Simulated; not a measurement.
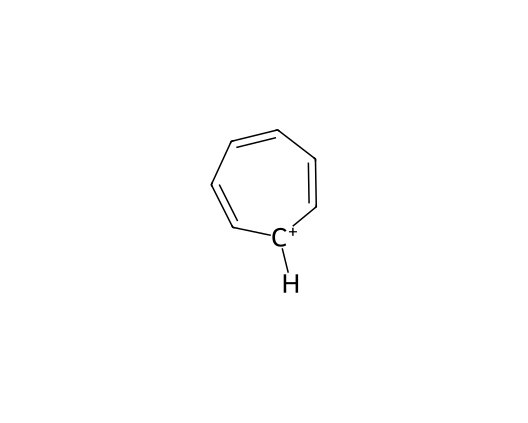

Skeletal drawing of a molecule. Charge +1, singlet.

Give its SMILES.

c1ccc[cH+]cc1

What is the molecular formula?

C7H7, charge +1.

An optimisation with PBE0-D4/def2-TZVP gave a structure of which point group?

D7h.

The parts below concern this one geometry. Atoms keep their numbers from picture to picture. Computed geometry: PBE0-D4/def2-TZVP optimisation.

Shape

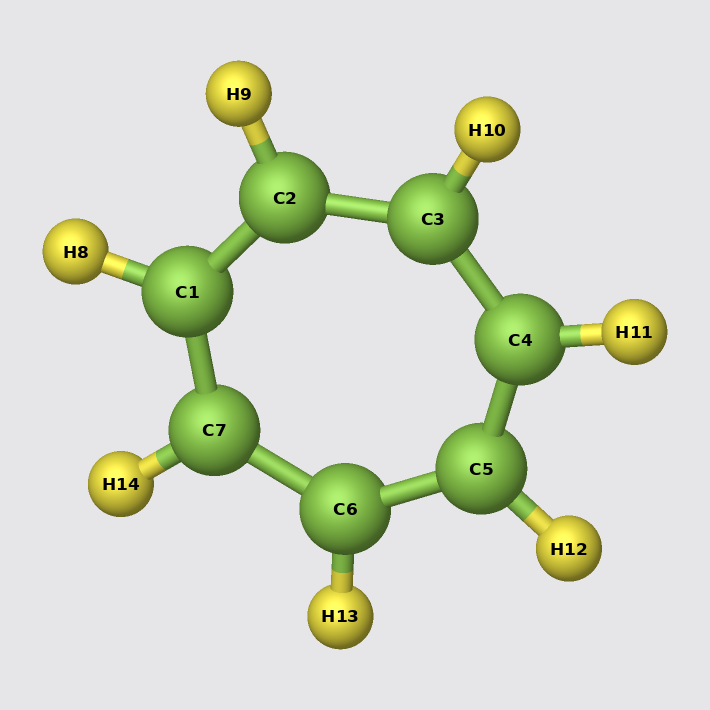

The atoms are numbered.

What are the angles C2–C1–C7, C2–C1–H8?

| angle | degrees |
| --- | --- |
| C2–C1–C7 | 128.6 |
| C2–C1–H8 | 115.7 |

Levels of theory compared

Program: an electronic-structure code.

Compare HOMO energy (eV) at these levels: HSE06 (plane-wave form)-D4/def2-TZVPP; PBE0-D4/def2-QZVPP; PBE0-D4/def2-TZVPP; SPW92 (LDA)/def2-TZVPP; r2SCAN0-D4/def2-TZVPP; revPBE-D4/def2-TZVPP.

```tsv
level	HOMO energy (eV)
HSE06 (plane-wave form)-D4/def2-TZVPP	−13.42
PBE0-D4/def2-QZVPP	−13.80
PBE0-D4/def2-TZVPP	−13.81
SPW92 (LDA)/def2-TZVPP	−13.08
r2SCAN0-D4/def2-TZVPP	−13.93
revPBE-D4/def2-TZVPP	−12.80
```

Thermal motion

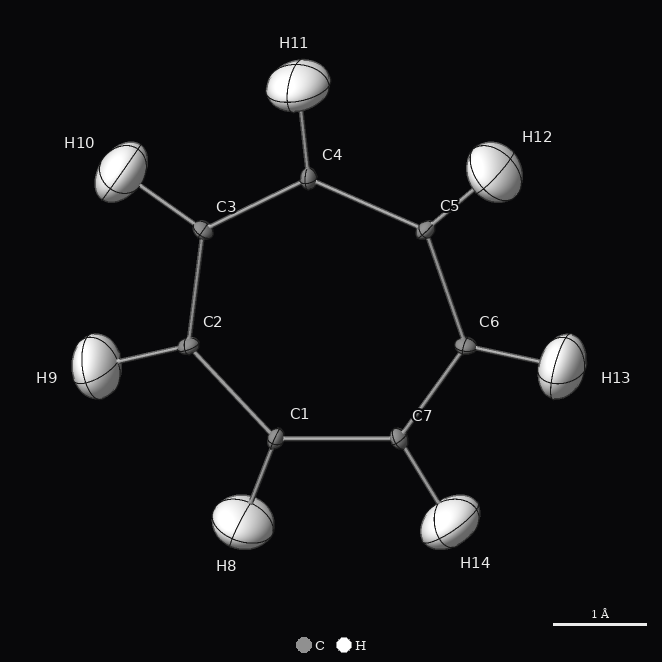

Displacement ellipsoids at the 50 % level, enlarged 2 times, from the internal vibrations of the free molecule (harmonic, no overall translation or rotation; no half-axis is drawn under 0.075 Å). Vibrations computed with RKS PBE0-D4/def2-TZVP. Temperature: 0 K (zero-point motion alone).

Give the displacement parameters, one line for each set of equivalent atoms.

| atom | U_eq (Å²) | rms amplitudes (Å) |
| --- | --- | --- |
| C1, C2, C3, C4… | 0.0015 | 0.029, 0.039, 0.046 |
| H8, H9, H10, H11… | 0.0139 | 0.080, 0.111, 0.151 |

Vibrations

Harmonic vibrations computed with RKS PBE0-D4/def2-TZVP at a stationary point of the same level.

How many vibrational modes are there, and where do they lie?

36 modes: 216, 216, 435, 435, 565, 565, 658, 892, 893, 893, 898, 898, 1023, 1023, 1065, 1065, 1087, 1087, 1256, 1256, 1305, 1305, 1437, 1516, 1516, 1585, 1585, 1646, 1646, 3184, 3184, 3194, 3194, 3204, 3204, 3209 cm⁻¹.

Time and hardware: 8 timed runs behind this (inputs of 14 atoms) took 1.8 s to 5.2 min of wall time each (median 5.7 s), on 4 threads of Arm Neoverse V2. For example: revPBE-D4/def2-TZVPP single point, 3.3 s; PBE0-D4/def2-TZVPP single point, 4.2 s; r2SCAN0-D4/def2-TZVPP single point, 7 s; PBE0-D4/def2-QZVPP single point, 12 s; PBE0-D4/def2-TZVP relaxation, 21 s; PBE0-D4/def2-TZVP vibrational analysis, 5.2 min. Launch command: `dft run in.yaml --threads 4 --pin off --events-out ev --progress --plain --max-ram 11315MiB`. Each time covers all that its run computed. The hosts were shared, so the times are rough. The program was a development build.
